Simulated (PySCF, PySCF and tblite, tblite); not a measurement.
**C5H6F3O2+: a path driven as pyramidal inversion, and NMR exchange**

How fast is pyramidal inversion in C5H6F3O2+ (`C[O+]1C(F)=C[C@H]1OC(F)F`), and when do the exchanging lines merge?

Programs: PySCF 2.14.0 with density-fitted response routines of our own, and tblite 0.8.0. All values are computed, except where a source is named. Atoms count from 0 throughout.

## (1) The starting structure

16 atoms, charge 1, multiplicity 1; geometry from: force field or distance geometry start.

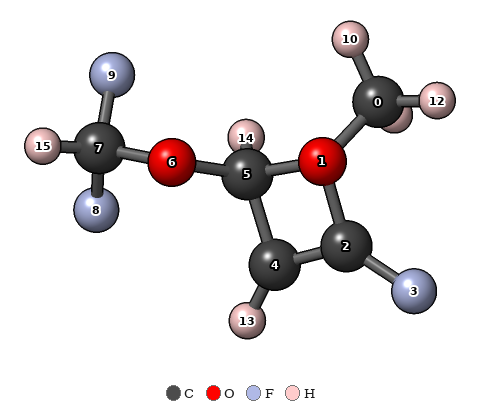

The starting geometry (carbon dark grey, oxygen red, fluorine light blue, hydrogen pink), atoms numbered.

## (2) GFN2-xTB relaxation, start minimum

The job: settings as JSON, then the geometry in Å.

```
{"job": {"xc": "GFN2-xTB", "basis": "xTB", "kind": "relax"}, "charge": 1, "multiplicity": 1}
C     -1.439400    -0.229700     1.462900
O     -1.161000    -0.308800     0.073200
C     -0.908800    -1.643400    -0.370900
F     -1.667400    -2.746600    -0.394800
C      0.316700    -1.356800    -0.823300
C      0.176100     0.050900    -0.282800
O      0.244100     1.085000    -1.284700
C      1.500200     1.746900    -1.336700
F      2.453500     0.787300    -1.417700
F      1.646300     2.376000    -0.154500
H     -1.437800     0.823100     1.766100
H     -0.734800    -0.787400     2.078900
H     -2.459400    -0.616900     1.656100
H      1.110200    -1.901900    -1.336300
H      0.801800     0.289500     0.597500
H      1.552200     2.441500    -2.167200
```

The run is started by

```console
$ OMP_NUM_THREADS=1 python ens_run.py task.json out
```

One launch serves the whole session.

What it wrote:

```text
step      E/eV     max force
  0    -966.72751    2.495
  1    -967.02886    1.103
  2    -967.11379    0.828
  3    -967.15002    0.824
  4    -967.17925    0.650
  5    -967.19998    0.475
  6    -967.21858    0.268
  7    -967.22587    0.287
  8    -967.23417    0.258
  9    -967.23943    0.181
 10    -967.24457    0.187
 11    -967.24951    0.171
 12    -967.25547    0.232
 13    -967.26242    0.277
 14    -967.26882    0.204
 15    -967.27291    0.170
 16    -967.27618    0.152
 17    -967.28068    0.250
 18    -967.28693    0.333
 19    -967.29350    0.296
 20    -967.29817    0.166
 21    -967.30098    0.158
 22    -967.30319    0.148
 23    -967.30535    0.145
 24    -967.30688    0.107
 25    -967.30790    0.092
 26    -967.30886    0.110
 27    -967.31007    0.129
 28    -967.31160    0.124
 29    -967.31341    0.111
 30    -967.31540    0.126
 31    -967.31758    0.116
 32    -967.31996    0.137
 33    -967.32264    0.135
 34    -967.32607    0.167
 35    -967.33085    0.225
 36    -967.33700    0.218
 37    -967.34332    0.205
 38    -967.34867    0.202
 39    -967.35235    0.178
 40    -967.34007    0.786
 41    -967.35820    0.156
 42    -967.36096    0.156
 43    -967.37023    0.233
 44    -967.37315    0.171
 45    -967.38130    0.142
 46    -967.38510    0.123
 47    -967.38719    0.123
 48    -967.38866    0.124
 49    -967.39047    0.208
 50    -967.39292    0.157
 51    -967.39925    0.263
 52    -967.40738    0.368
 53    -967.41691    0.349
 54    -967.42808    0.387
 55    -967.43977    0.311
 56    -967.44927    0.311
 57    -967.45288    0.382
 58    -967.46100    0.378
 59    -967.46605    0.226
 60    -967.46899    0.096
 61    -967.47186    0.150
 62    -967.47383    0.137
 63    -967.47788    0.144
 64    -967.48143    0.132
 65    -967.48559    0.144
 66    -967.48902    0.296
 67    -967.48702    0.382
 68    -967.49327    0.126
 69    -967.49501    0.118
 70    -967.49967    0.154
 71    -967.50186    0.117
 72    -967.50475    0.109
 73    -967.50670    0.177
 74    -967.50785    0.112
 75    -967.50891    0.106
 76    -967.51003    0.063
 77    -967.51045    0.044
 78    -967.51087    0.054
 79    -967.51119    0.043
 80    -967.51143    0.030
 81    -967.51167    0.027
 82    -967.51185    0.028
 83    -967.51200    0.034
 84    -967.51211    0.032
 85    -967.51221    0.023
 86    -967.51228    0.020
 87    -967.51234    0.019
 88    -967.51240    0.021
 89    -967.51246    0.022
 90    -967.51252    0.016
 91    -967.51257    0.013
 92    -967.51260    0.012
 93    -967.51263    0.013
 94    -967.51265    0.013
 95    -967.51269    0.014
 96    -967.51272    0.017
 97    -967.51277    0.018
 98    -967.51283    0.019
 99    -967.51288    0.020
100    -967.51294    0.019
101    -967.51299    0.015
102    -967.51303    0.015
103    -967.51305    0.011
104    -967.51306    0.008
105    -967.51307    0.005
106    -967.51307    0.005
107    -967.51308    0.005
108    -967.51308    0.005
109    -967.51308    0.005
110    -967.51309    0.006
111    -967.51309    0.007
112    -967.51310    0.006
113    -967.51311    0.006
114    -967.51311    0.005
115    -967.51312    0.006
116    -967.51312    0.005
117    -967.51313    0.004
118    -967.51313    0.004
119    -967.51313    0.004
120    -967.51314    0.004
121    -967.51314    0.005
122    -967.51314    0.005
123    -967.51315    0.004
124    -967.51315    0.005
125    -967.51315    0.004
126    -967.51316    0.004
127    -967.51316    0.004
128    -967.51316    0.005
129    -967.51317    0.005
130    -967.51317    0.005
131    -967.51317    0.004
132    -967.51317    0.004
133    -967.51318    0.004
134    -967.51318    0.004
135    -967.51318    0.004
136    -967.51318    0.003
137    -967.51318    0.004
138    -967.51318    0.002
```

Relaxing gained 0.786 eV and moved the atoms by 0.66 Å on average (rms).

## (3) Relaxed scan, inversion

The job: settings as JSON, then the geometry in Å.

```
{"job": {"xc": "GFN2-xTB", "basis": "xTB", "coordinate": [["t", [5, 0, 2, 1], 0.3333333333333333], ["t", [0, 2, 5, 1], 0.3333333333333333], ["t", [2, 5, 0, 1], 0.3333333333333333]], "kind": "drive"}, "charge": 1, "multiplicity": 1}
C     -1.186645    -0.000729     1.425830
O     -0.897432    -0.316260     0.043760
C     -0.940419    -1.666657    -0.400457
F     -1.980496    -2.375097    -0.132788
C      0.242165    -1.746389    -0.990784
C      0.592298    -0.348455    -0.549345
O      0.755242     0.569771    -1.505422
C      1.206360     1.823010    -1.107913
F      2.370560     1.707402    -0.467909
F      0.339698     2.338518    -0.222482
H     -1.014733     1.068377     1.554492
H     -0.572547    -0.581864     2.115476
H     -2.243451    -0.220871     1.589150
H      0.759300    -2.451512    -1.608911
H      1.264170    -0.259243     0.314062
H      1.298330     2.468944    -1.991155
```

What it wrote:

```text
point  coordinate     E/eV
  0    -29.000     -967.46552
  1    -20.000     -967.36391
  2    -10.300     -967.26653
  3     -0.400     -967.20891
  4      9.600     -967.21252
  5     19.600     -967.27482
  6     29.000     -967.36677
  7     37.300     -967.49660
```

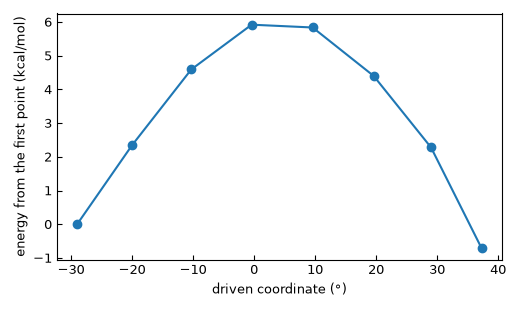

Energy along the scan.

## (4) Nudged elastic band, leg 1

The job, as its differences from that of step 3:

```diff
@@ -1,2 +1,2 @@
-{"job": {"xc": "GFN2-xTB", "basis": "xTB", "coordinate": [["t", [5, 0, 2, 1], 0.3333333333333333], ["t", [0, 2, 5, 1], 0.3333333333333333], ["t", [2, 5, 0, 1], 0.3333333333333333]], "kind": "drive"}, "charge": 1, "multiplicity": 1}
+{"job": {"xc": "GFN2-xTB", "basis": "xTB", "kind": "neb"}, "charge": 1, "multiplicity": 1}
 C     -1.186645    -0.000729     1.425830
```

What it wrote:

```text
image   E - E0 / eV
  0       0.0000
  1       0.0933
  2       0.3159
  3       0.1565
  4       0.0937
  5       0.0421
  6       0.0115
```

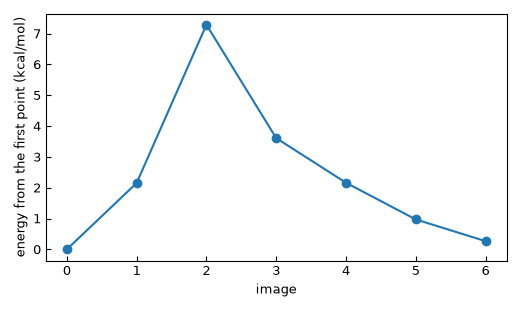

Energy along the band.

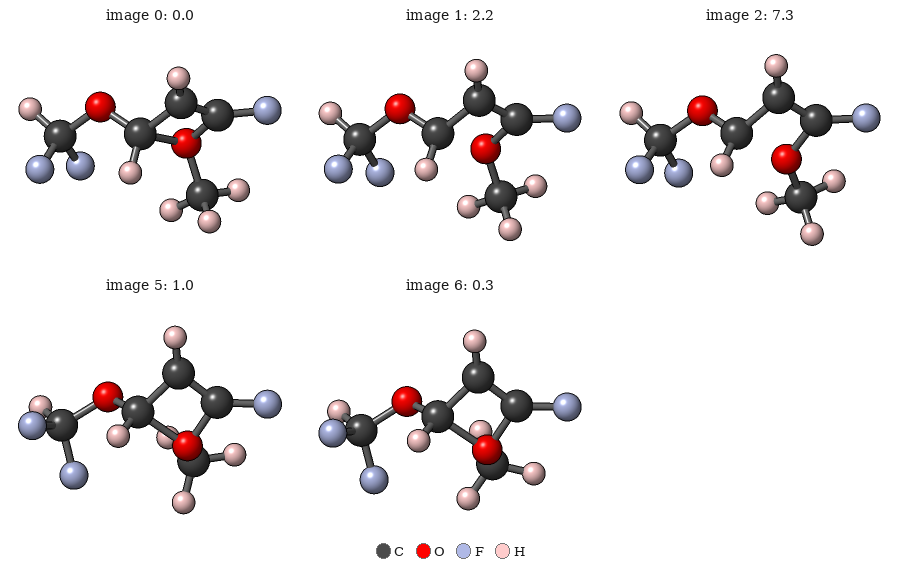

Images along the band, with energies in kcal/mol.

## (5) Saddle search, leg 1

The job: settings as JSON, then the geometry in Å.

```
{"job": {"xc": "GFN2-xTB", "basis": "xTB", "kind": "saddle"}, "charge": 1, "multiplicity": 1}
C     -1.280036     0.095719     1.567730
O     -0.536237    -0.582159     0.526315
C     -0.818028    -1.752309    -0.185796
F     -1.838129    -2.465063     0.142334
C      0.201727    -1.745136    -1.034196
C      0.731109    -0.439581    -0.489942
O      0.625056     0.605550    -1.295670
C      1.167854     1.830491    -0.905750
F      2.367794     1.656833    -0.358760
F      0.383013     2.364053     0.040367
H     -1.131003     1.169781     1.459269
H     -0.922635    -0.242786     2.542639
H     -2.336609    -0.144368     1.440598
H      0.554371    -2.369935    -1.827212
H      1.613208    -0.471346     0.161603
H      1.218544     2.490254    -1.783531
```

What it wrote:

```text
step      E/eV     max force
  0    -967.19723   0.0578
  1    -967.20290   0.1497
  2    -967.20019   0.0270
  3    -967.20263   0.0638
  4    -967.20145   0.0354
  5    -967.20259   0.0208
  6    -967.20389   0.0220
  7    -967.20502   0.0323
  8    -967.20604   0.0316
  9    -967.20711   0.0488
 10    -967.20731   0.1279
 11    -967.20766   0.0164
 12    -967.20813   0.0201
 13    -967.20848   0.0222
 14    -967.20877   0.0260
 15    -967.20906   0.0168
 16    -967.20944   0.0196
 17    -967.20978   0.0381
 18    -967.21014   0.0405
 19    -967.21050   0.0409
 20    -967.21083   0.0412
 21    -967.21116   0.0238
 22    -967.21138   0.0624
 23    -967.21133   0.0095
 24    -967.21151   0.0197
 25    -967.21166   0.0247
 26    -967.21181   0.0144
 27    -967.21191   0.0382
 28    -967.21188   0.0054
 29    -967.21196   0.0126
 30    -967.21201   0.0154
 31    -967.21206   0.0087
 32    -967.21209   0.0161
 33    -967.21210   0.0037
lowest wavenumbers (cm-1): -277.2 45.3 56.4 91.8 112.8 139.2
```

Point group C1; 1 imaginary mode, 277i cm⁻¹, carried by O1, C0. Steps downhill from it reached both ends.

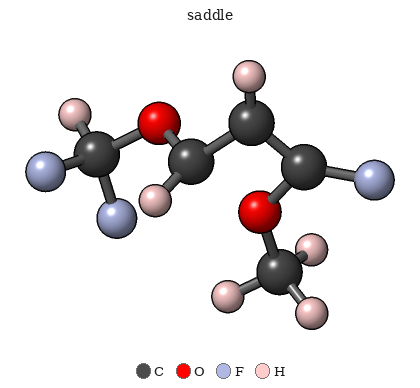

The saddle point.

## (6) Shieldings, start: PBE0/pcSseg-1

The job: settings as JSON, then the geometry in Å.

```
{"job": {"kind": "nmr", "xc": "PBE0", "basis": "pcSseg-1", "pop": false}, "charge": 1, "multiplicity": 1}
C     -1.186645    -0.000729     1.425830
O     -0.897432    -0.316260     0.043760
C     -0.940419    -1.666657    -0.400457
F     -1.980496    -2.375097    -0.132788
C      0.242165    -1.746389    -0.990784
C      0.592298    -0.348455    -0.549345
O      0.755242     0.569771    -1.505422
C      1.206360     1.823010    -1.107913
F      2.370560     1.707402    -0.467909
F      0.339698     2.338518    -0.222482
H     -1.014733     1.068377     1.554492
H     -0.572547    -0.581864     2.115476
H     -2.243451    -0.220871     1.589150
H      0.759300    -2.451512    -1.608911
H      1.264170    -0.259243     0.314062
H      1.298330     2.468944    -1.991155
```

What it wrote:

```text
coarse grid: 14584 points
cycle   1  E = -642.7174711546  dE =  2.285e+00  |g| = 1.041e+00  |ddm| = 3.521e+00
cycle   2  E = -642.5225108138  dE =  1.950e-01  |g| = 1.509e+00  |ddm| = 1.412e+00
cycle   3  E = -642.9114108871  dE = -3.889e-01  |g| = 1.383e-01  |ddm| = 8.718e-01
cycle   4  E = -642.9135819587  dE = -2.171e-03  |g| = 9.358e-02  |ddm| = 1.469e-01
cycle   5  E = -642.9152536630  dE = -1.672e-03  |g| = 1.577e-02  |ddm| = 6.296e-02
cycle   6  E = -642.9152916242  dE = -3.796e-05  |g| = 4.449e-03  |ddm| = 1.202e-02
cycle   7  E = -642.9152951034  dE = -3.479e-06  |g| = 1.414e-03  |ddm| = 3.630e-03
final grid: 145504 points
cycle   8  E = -643.0150952925  dE = -4.606e-05  |g| = 1.533e-02  |ddm| = 3.549e-02
cycle   9  E = -643.0150465303  dE =  4.876e-05  |g| = 2.299e-02  |ddm| = 1.883e-02
cycle  10  E = -643.0151350362  dE = -8.851e-05  |g| = 2.129e-03  |ddm| = 1.212e-02
cycle  11  E = -643.0151359857  dE = -9.495e-07  |g| = 5.402e-04  |ddm| = 1.757e-03
cycle  12  E = -643.0151360383  dE = -5.256e-08  |g| = 1.641e-04  |ddm| = 4.486e-04
cycle  13  E = -643.0151360433  dE = -5.057e-09  |g| = 5.684e-05  |ddm| = 1.263e-04
cycle  14  E = -643.0151360438  dE = -4.829e-10  |g| = 1.168e-05  |ddm| = 3.551e-05
converged SCF energy = -643.0151360438

GIAO shielding tensors (ppm)
atom      isotropic    diamagn.    paramagn.     s11        s22        s33       span
  0 C      119.825     248.696    -128.870     78.865     94.376    186.235    107.370
  1 O      158.771     405.001    -246.230    115.787    122.229    238.296    122.510
  2 C       23.464     254.105    -230.640    -71.526     58.622     83.296    154.822
  3 F      245.366     467.993    -222.628    173.935    269.102    293.060    119.125
  4 C       89.590     260.014    -170.425     27.041    110.995    130.733    103.691
  5 C       57.629     248.848    -191.219     12.321     47.283    113.284    100.963
  6 O      132.600     395.704    -263.105     59.732    107.936    230.130    170.398
  7 C       65.250     233.505    -168.256     53.413     66.951     75.385     21.972
  8 F      277.872     471.383    -193.511    174.389    303.769    355.459    181.070
  9 F      268.202     475.856    -207.654    188.233    277.026    339.346    151.113
 10 H       26.501      29.693      -3.191     22.285     25.849     31.369      9.085
 11 H       27.546      29.661      -2.115     24.444     25.042     33.153      8.709
 12 H       26.654      27.802      -1.148     22.761     24.504     32.696      9.935
 13 H       25.847      29.246      -3.399     22.953     24.163     30.425      7.472
 14 H       24.330      31.892      -7.562     20.930     24.920     27.140      6.210
 15 H       24.517      24.002       0.515     21.444     22.004     30.103      8.658
```

Wall time 28 s (1 thread of Arm Neoverse V2, shared host); peak memory 0.93 GiB.

This run: HOMO -13.43 eV, LUMO -5.42 eV.

[end of part 1 of 2]
